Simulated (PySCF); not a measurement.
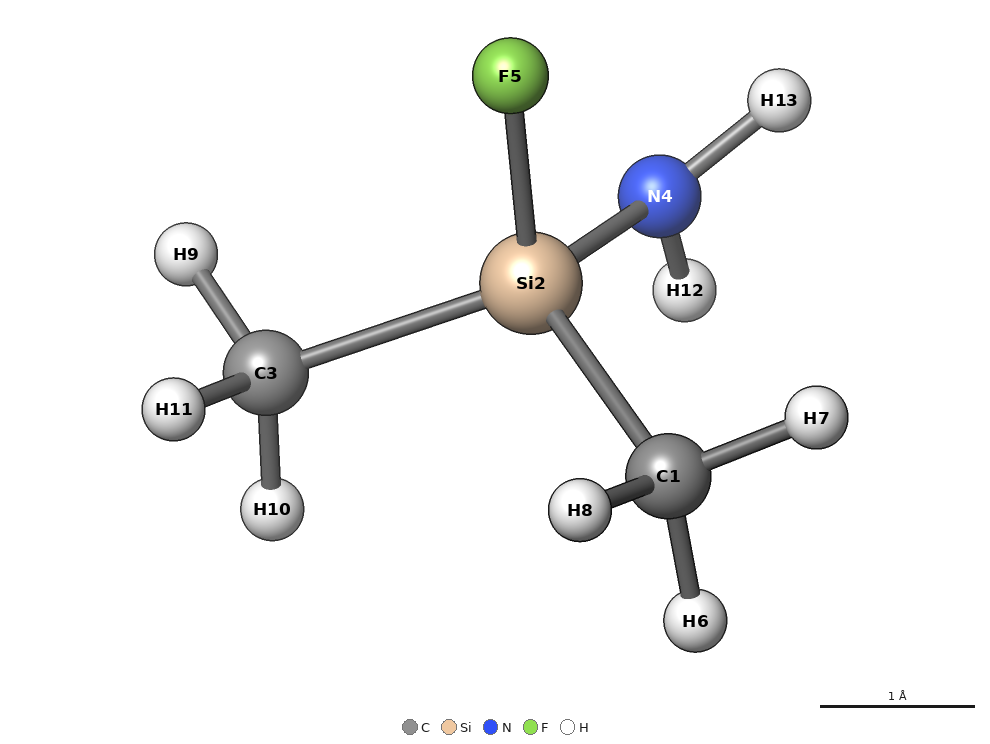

Atoms carry their numbers in the input. The geometry was computed by an optimisation with GFN2-xTB. No frequency run is at hand to confirm it as a minimum.

Give the bond lengths.

```tsv
bond	length (Å)	order
C1–Si2	1.901	single
C1–H6	1.086	single
C1–H7	1.087	single
C1–H8	1.086	single
Si2–C3	1.892	single
Si2–N4	1.721	single
Si2–F5	1.623	single
C3–H9	1.085	single
C3–H10	1.085	single
C3–H11	1.086	single
N4–H12	1.005	single
N4–H13	1.007	single
```

Run time: the TDDFT PBE0/def2-SVPD run behind this (13 atoms in its input) needed 18 s (wall time) on one thread of Arm Neoverse V2, with a peak memory of 0.7 GiB. The host was shared, so the time is rough.
